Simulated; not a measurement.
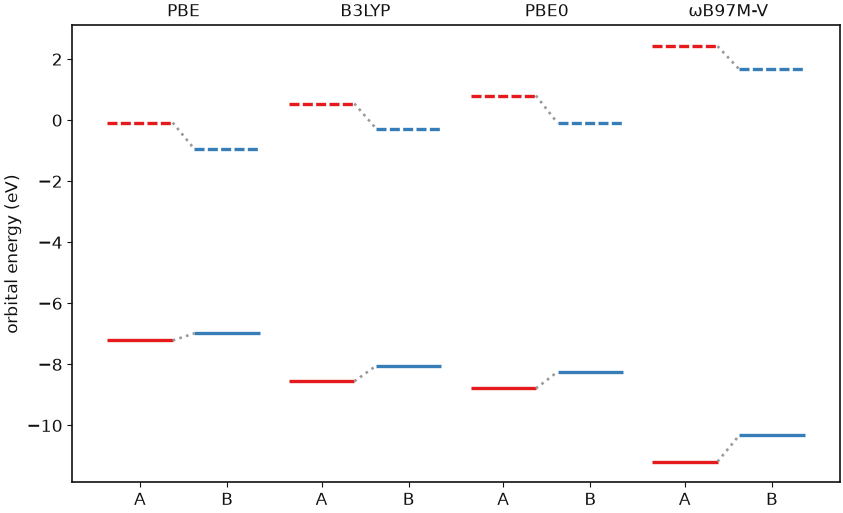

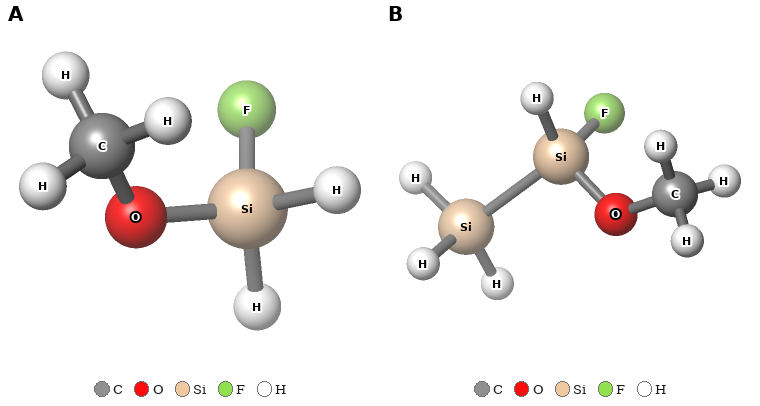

One change: A, CH₅FOSi (SMILES CO[SiH2]F), becomes B, CH₇FOSi₂ (SMILES CO[Si@@H](F)[SiH3]). H on Si is replaced by SiH₃. HOMO (solid) and LUMO (dashed) computed in def2-TZVPP at PBE0-D4/def2-TZVP geometries, both minima by their frequencies, gas phase. Empty levels above zero depend strongly on the basis.

Question: What does the change do to HOMO and LUMO?

Answer: PBE: the HOMO rises by 0.24 eV, the LUMO falls by 0.87 eV, and the separation goes from 7.14 to 6.03 eV. B3LYP: the HOMO rises by 0.51 eV, the LUMO falls by 0.82 eV, and the separation goes from 9.10 to 7.77 eV. PBE0: the HOMO rises by 0.55 eV, the LUMO falls by 0.91 eV, and the separation goes from 9.60 to 8.14 eV. ωB97M-V: the HOMO rises by 0.87 eV, the LUMO falls by 0.76 eV, and the separation goes from 13.61 to 11.98 eV.

Question: Do the functionals agree on the effect?

Answer: They agree on the direction for both levels; the HOMO shift lies between 0.24 and 0.87 eV and the LUMO shift between −0.91 and −0.76 eV, while the separations themselves differ by up to 6.5 eV between functionals.

Note: one conformer of each flexible molecule.
